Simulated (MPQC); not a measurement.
# GaH2 (SMILES [GaH2]): levels of theory compared

Aim: a comparison of 5 runs (UHF/6-31G**, UHF/def2-SVP, UPBE/3-21G, UPBE0/def2-SVP, USVWN5/def2-TZVP) of GaH2. 

Program for the calculation: MPQC 2.3.1.

2 further runs of the same task are left out: 2 that didn't finish.

## 1. The structure to begin with

GaH2: 3 atoms, total charge 0, spin state doublet. As SMILES, `[GaH2]`. The shape comes from GFN2-xTB, which is rough for such elements, and wasn't checked as a minimum.

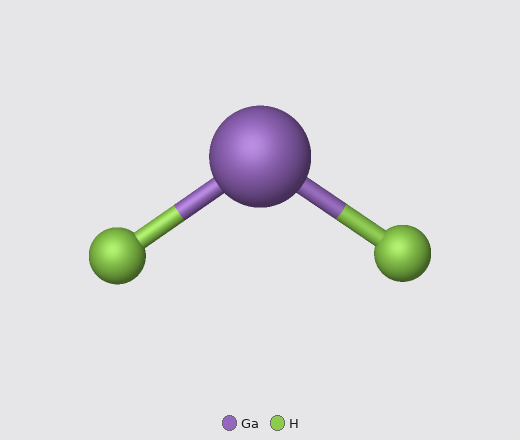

The structure, seen from a chosen angle (gallium purple, hydrogen green).

## 2. Energy and forces at UHF/6-31G(d,p) (spherical functions) (run 1)

File mol.in:

```
% emacs should use -*- KeyVal -*- mode
molecule<Molecule>: (
    symmetry = c1
    unit = angstrom
    { atoms geometry } = {
        Ga [ -0.545290       0.319030      -0.303200 ]
        H  [ 0.808100       1.175910       0.588180 ]
        H  [ -0.262810      -1.494950      -0.284980 ]
    }
)
basis<GaussianBasisSet>: (
    name = "6-31G**"
    molecule = $:molecule
    basisdir = "."
    puream = yes
)
mpqc: (
    checkpoint = no
    savestate = no
    restart = no
    do_energy = yes
    do_gradient = yes
    optimize = no
    mole<UHF>: (
        molecule = $:molecule
        basis = $:basis
        total_charge = 0
        multiplicity = 2
        memory = 1000000000
        print_evals = yes
        maxiter = 120
        value_accuracy = 1e-08
        guess_wavefunction<UHF>: (
            molecule = $:molecule
            total_charge = 0
            multiplicity = 2
            memory = 1000000000
            value_accuracy = 1e-3
            basis<GaussianBasisSet>: (
                name = "STO-3G"
                molecule = $:molecule
            )
        )
    )
)
```

The basis set 6-31G** is read from a file made from the Basis Set Exchange's data (not shown).

The run is started by

```
$ mpqc mol.in > mol.out
```

Output:

```text
MPQC: Massively Parallel Quantum Chemistry
[...]
      USCF::init: total charge = 0
[...]
      iter     1 energy = -1901.5093423738 delta = 5.98413e-01
[...]
  <S^2>      = 0.772404
  total scf energy = -1924.0545917397
[...]
Value of the MolecularEnergy: -1924.0545917397
  Gradient of the MolecularEnergy:
      1   -0.0374439342
      2    0.0220618046
      3   -0.0208071086
      4    0.0287142009
      5    0.0140077181
      6    0.0185605903
      7    0.0087297332
      8   -0.0360695227
      9    0.0022465184
  Function Parameters:
    value_accuracy    = 8.066299e-09 (1.000000e-08) (computed)
[...]
      symmetry = c1
[...]
      nbasis = 42
[...]
    nalpha = 17
    nbeta = 16
[...]
```

It took 1.4 s on 1 thread of Arm Neoverse V2, shared host.

## 3. Energy and forces at UHF/def2-SVP (run 2)

File input.in:

```
% GaH2
molecule<Molecule>: (
    symmetry = c1
    unit = angstrom
    { atoms geometry } = {
        Ga [ -0.545290       0.319030      -0.303200 ]
        H  [ 0.808100       1.175910       0.588180 ]
        H  [ -0.262810      -1.494950      -0.284980 ]
    }
)
basis<GaussianBasisSet>: (
    name = "def2-SVP"
    molecule = $:molecule
    basisdir = "."
    puream = yes
)
mpqc: (
    checkpoint = no
    savestate = no
    restart = no
    do_energy = yes
    do_gradient = yes
    optimize = no
    mole<UHF>: (
        molecule = $:molecule
        basis = $:basis
        total_charge = 0
        multiplicity = 2
        memory = 1000000000
        print_evals = yes
        maxiter = 120
        value_accuracy = 1e-08
        guess_wavefunction<ExtendedHuckelWfn>: (
            molecule = $:molecule
            total_charge = 0
            multiplicity = 2
            basis<GaussianBasisSet>: (
                name = "STO-3G"
                molecule = $:molecule
            )
        )
    )
)
```

The basis set def2-SVP is read from a file made from the Basis Set Exchange's data (not shown).

The run is started by

```
$ mpqc input.in > input.out
```

Output:

```text
MPQC: Massively Parallel Quantum Chemistry
[...]
  USCF::init: total charge = 0
[...]
  iter     1 energy = -1748.7790149121 delta = 2.49720e-01
[...]
  <S^2>      = 0.772017
  total scf energy = -1924.0887561417
[...]
Value of the MolecularEnergy: -1924.0887561417
  Gradient of the MolecularEnergy:
      1   -0.0381643655
      2    0.0224777718
      3   -0.0212081595
      4    0.0292805517
      5    0.0143096365
      6    0.0189288329
      7    0.0088838139
      8   -0.0367874083
      9    0.0022793266
  Function Parameters:
    value_accuracy    = 9.477784e-09 (1.000000e-08) (computed)
[...]
      symmetry = c1
[...]
      nbasis = 42
[...]
    nalpha = 17
    nbeta = 16
[...]
```

It took 1.1 s on 1 thread of Arm Neoverse V2, shared host.

## 4. Energy and forces at UPBE/3-21G (run 3)

File job.in:

```
molecule<Molecule>: (
   symmetry = c1
   unit = angstrom
   { atoms geometry } = {
      Ga [ -0.545290 0.319030 -0.303200 ]
      H  [ 0.808100 1.175910 0.588180 ]
      H  [ -0.262810 -1.494950 -0.284980 ]
   }
)
basis<GaussianBasisSet>: (
   name = "3-21G"
   molecule = $:molecule
   basisdir = "."
   puream = yes
)
mpqc: (
   checkpoint = no
   savestate = no
   restart = no
   do_energy = yes
   do_gradient = yes
   optimize = no
   mole<UKS>: (
      molecule = $:molecule
      basis = $:basis
      total_charge = 0
      multiplicity = 2
      memory = 1000000000
      print_evals = yes
      maxiter = 120
      value_accuracy = 1e-08
      functional<StdDenFunctional>: ( name = "PBE" )
      integrator<RadialAngularIntegrator>: ( grid = xfine )
      guess_wavefunction<UHF>: (
         molecule = $:molecule
         total_charge = 0
         multiplicity = 2
         memory = 1000000000
         value_accuracy = 1e-3
         basis<GaussianBasisSet>: (
            name = "STO-3G"
            molecule = $:molecule
         )
      )
   )
)
```

The basis set 3-21G is read from a file made from the Basis Set Exchange's data (not shown).

The run is started by

```
$ mpqc job.in > job.out
```

Output:

```text
MPQC: Massively Parallel Quantum Chemistry
[...]
      USCF::init: total charge = 0
[...]
      iter     1 energy = -1901.5093423738 delta = 5.98413e-01
[...]
  WARNING: BeckeIntegrationWeight usually uses the atomic maximum
           probability radius, however this is not available for
[...]
  Integrated electron density error = -0.000237889977
  iter     1 energy = -1916.0118360736 delta = 4.56911e-01
[...]
  Integrated electron density error = 0.000000046702
  iter    24 energy = -1916.1730636703 delta = 2.05800e-08
  Integrated electron density error = 0.000000046704
  iter    25 energy = -1916.1730636703 delta = 1.11784e-08
  Integrated electron density error = 0.000000046704
  iter    26 energy = -1916.1730636704 delta = 1.10220e-08
[...]
  <S^2>      = 0.751587
  total scf energy = -1916.1730636704
[...]
  Integrated electron density error = 0.000000043054
  Total Gradient:
[...]
Value of the MolecularEnergy: -1916.1730636704
  Gradient of the MolecularEnergy:
      1   -0.0301298328
      2    0.0178053643
      3   -0.0167383480
      4    0.0225566648
      5    0.0099170054
      6    0.0144889730
      7    0.0075731681
      8   -0.0277223698
      9    0.0022493750
  Unrestricted Kohn-Sham (UKS) Parameters:
    Function Parameters:
[...]
        symmetry = c1
[...]
        nbasis = 26
[...]
      nalpha = 17
      nbeta = 16
[...]
```

Run time: 11 s. Hardware: 1 thread of Arm Neoverse V2, shared host.

Run 4 isn't shown in full; the table further down has it.

## 5. Energy and forces at USVWN5/def2-TZVP (run 5)

File run.in:

```
molecule<Molecule>: (
  symmetry = c1
  unit = angstrom
  { atoms geometry } = {
    Ga [ -0.545290     0.319030    -0.303200 ]
    H  [ 0.808100     1.175910     0.588180 ]
    H  [ -0.262810    -1.494950    -0.284980 ]
  }
)
basis<GaussianBasisSet>: (
  name = "def2-TZVP"
  molecule = $:molecule
  basisdir = "."
  puream = yes
)
mpqc: (
  checkpoint = no
  savestate = no
  restart = no
  do_energy = yes
  do_gradient = yes
  optimize = no
  mole<UKS>: (
    molecule = $:molecule
    basis = $:basis
    total_charge = 0
    multiplicity = 2
    memory = 1000000000
    print_evals = yes
    maxiter = 120
    value_accuracy = 1e-08
    functional<StdDenFunctional>: ( name = "SVWN5" )
    integrator<RadialAngularIntegrator>: ( grid = xfine )
    guess_wavefunction<UHF>: (
      molecule = $:molecule
      total_charge = 0
      multiplicity = 2
      memory = 1000000000
      value_accuracy = 1e-3
      basis<GaussianBasisSet>: (
        name = "STO-3G"
        molecule = $:molecule
      )
    )
  )
)
```

The basis set def2-TZVP is read from a file made from the Basis Set Exchange's data (not shown).

The run is started by

```
$ mpqc run.in > run.out
```

Output:

```text
MPQC: Massively Parallel Quantum Chemistry
[...]
      USCF::init: total charge = 0
[...]
      iter     1 energy = -1901.5093423738 delta = 5.98413e-01
[...]
  WARNING: BeckeIntegrationWeight usually uses the atomic maximum
           probability radius, however this is not available for
[...]
  Integrated electron density error = -0.000114009231
  iter     1 energy = -1920.6346300702 delta = 1.86263e-01
[...]
  Integrated electron density error = 0.000000030720
  iter    23 energy = -1922.9221248931 delta = 4.52234e-08
  Integrated electron density error = 0.000000030720
  iter    24 energy = -1922.9221248932 delta = 2.52070e-08
  Integrated electron density error = 0.000000030720
  iter    25 energy = -1922.9221248932 delta = 1.57521e-08
[...]
  <S^2>      = 0.751834
  total scf energy = -1922.9221248932
[...]
  Integrated electron density error = 0.000000028029
  Total Gradient:
[...]
Value of the MolecularEnergy: -1922.9221248932
  Gradient of the MolecularEnergy:
      1   -0.0299976926
      2    0.0176995608
      3   -0.0166672774
      4    0.0228473979
      5    0.0108380091
      6    0.0147425059
      7    0.0071502947
      8   -0.0285375699
      9    0.0019247715
  Unrestricted Kohn-Sham (UKS) Parameters:
    Function Parameters:
[...]
        symmetry = c1
[...]
        nbasis = 60
[...]
      nalpha = 17
      nbeta = 16
[...]
```

Wall time 17 s (1 thread of Arm Neoverse V2, shared host); peak memory 0.29 GiB.

## 6. The series

| run | level | starting guess | integration grid | energy (Eh) | ⟨S²⟩ | largest force (eV/Å) | wall time |
| --- | --- | --- | --- | --- | --- | --- | --- |
| 1 | UHF/6-31G** (spherical functions) | STO-3G | – | -1924.054592 | 0.772 | 2.478 | 1.4 s |
| 2 | UHF/def2-SVP | huckel STO-3G | – | -1924.088756 | 0.772 | 2.525 | 1.1 s |
| 3 | UPBE/3-21G | STO-3G | xfine | -1916.173064 | 0.752 | 1.995 | 11 s |
| 4 | UPBE0/def2-SVP | STO-3G | xfine | -1925.463544 | 0.756 | 2.161 | 19 s |
| 5 | USVWN5/def2-TZVP | STO-3G | xfine | -1922.922125 | 0.752 | 1.986 | 17 s |

## 7. Results

| quantity | value |
| --- | --- |
| run 5: total energy | -1922.92212 Eh |
| run 5: ⟨S²⟩ | 0.752 |
| run 5: largest force on an atom | 1.986 eV/Å |

**Reading.** Totals of different functionals can't be ranked against each other. All runs together took 50 s, the longest 19 s.
